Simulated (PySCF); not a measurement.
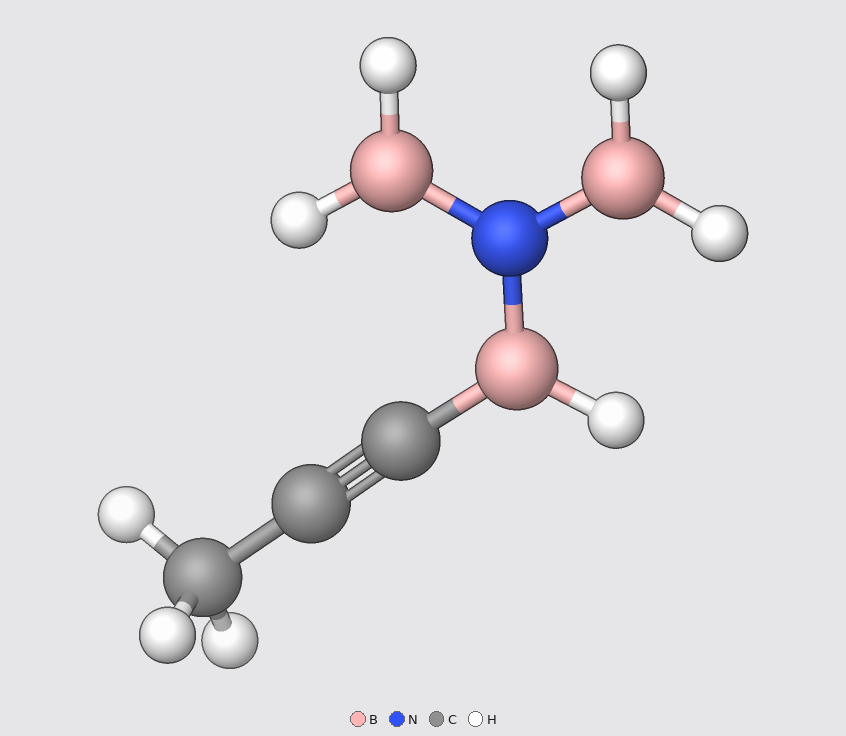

The picture shows a molecular structure as a ball-and-stick model. Double and triple bonds are drawn as two and three sticks.

Computed geometry: GFN2-xTB optimisation. No frequency run is at hand to confirm it as a minimum.

What is the molecular formula?

C3H8B3N, 15 atoms: 3 carbon, 8 hydrogen, 3 boron and 1 nitrogen.

Name some functional groups or characteristic bonds that it holds.

Among them: alkyne, B–H bond.

Count the bonded pairs by element.

5 B–H, 3 B–N, 3 C–H, 2 C–C, 1 C–B.

Give the symmetry (Schoenflies symbol).

C1.

More results for the same structure follow; atom numbers are the same in all pictures, views and colours differ.

**Quadrupole coupling**

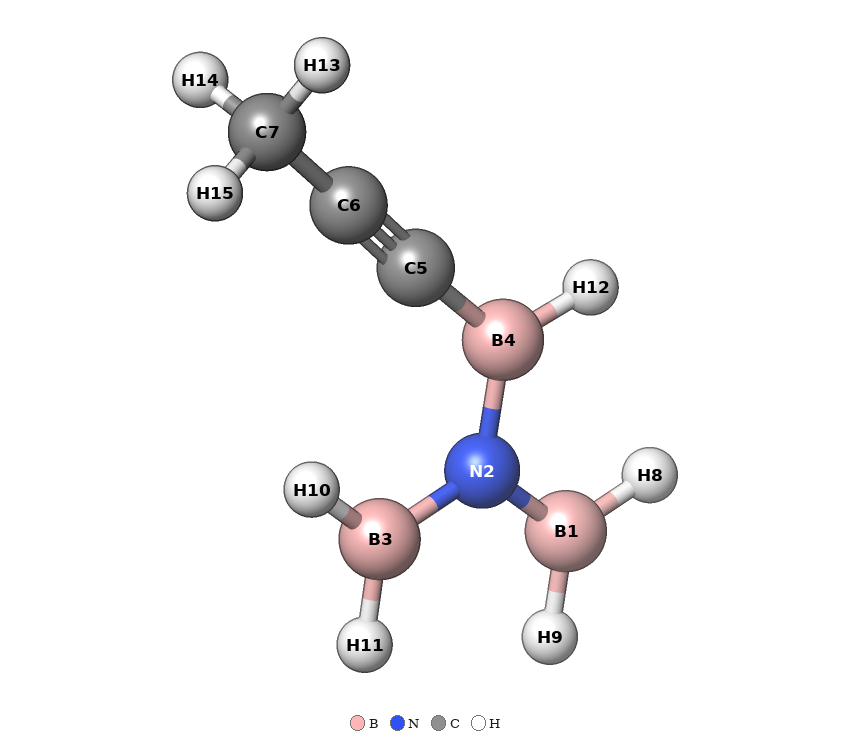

No frequency run is at hand to confirm it as a minimum. Electric field gradients from the ground-state density, B3LYP/pcJ-1 (PySCF 2.14.0), non-relativistic apart from any core potentials.

Give the largest field-gradient component, the quadrupole coupling constant and the asymmetry for 11B at B1 (Q = 40.59 mb), 14N at N2 (Q = 20.44 mb), 11B at B3 (Q = 40.59 mb), 11B at B4 (Q = 40.59 mb).

| atom | V_zz (a.u.) | e²qQ/h (MHz) | η |
| --- | --- | --- | --- |
| B1 | 0.530 | 5.05 | 0.22 |
| N2 | 0.284 | 1.36 | 0.21 |
| B3 | 0.537 | 5.13 | 0.23 |
| B4 | 0.466 | 4.44 | 0.23 |

**Spin–spin coupling**

No frequency run is at hand to confirm it as a minimum. Properties computed with B3LYP/pcJ-1 indirect spin-spin coupling, non-relativistic, gas phase (PySCF 2.14.0). Isotopes: 11B, 13C, 1H, 15N.

Give the spin–spin coupling constants of these pairs, with the number of bonds between them: B3/H11, N2/H8, N2/H11, B4/C6, B1/C5, B3/H12, B3/H8, B3/C5, B4/C7, B4/H9, B4/H10, B4/H8.

| pair | bonds apart | J (Hz) |
| --- | --- | --- |
| B3, H11 | 1 | 139.1 |
| N2, H8 | 2 | −2.8 |
| N2, H11 | 2 | −3.3 |
| B4, C6 | 2 | 20.8 |
| B1, C5 | 3 | 4.5 |
| B3, H12 | 3 | 4.5 |
| B3, H8 | 3 | 6.6 |
| B3, C5 | 3 | 4.2 |
| B4, C7 | 3 | 1.5 |
| B4, H9 | 3 | 7.3 |
| B4, H10 | 3 | 5.0 |
| B4, H8 | 3 | 6.7 |

**Electronic properties**

No frequency run is at hand to confirm it as a minimum. Level of theory: B3LYP/pcJ-1, gas phase (PySCF 2.14.0).

What is the HOMO energy (Kohn–Sham orbital)?

−7.39 eV.

Give the HOMO–LUMO gap at this level.

5.50 eV.

Give the dipole moment at this level.

2.28 D.

The geometry is semi-empirical. Around B such bond lengths and angles can be off by a tenth of an ångström or more and by several degrees, and values that hang on the shape move with them.

Timing: the B3LYP/pcJ-1 indirect spin-spin coupling run behind this (15 atoms in its input) needed 62 s of wall time on one thread (processor not recorded).
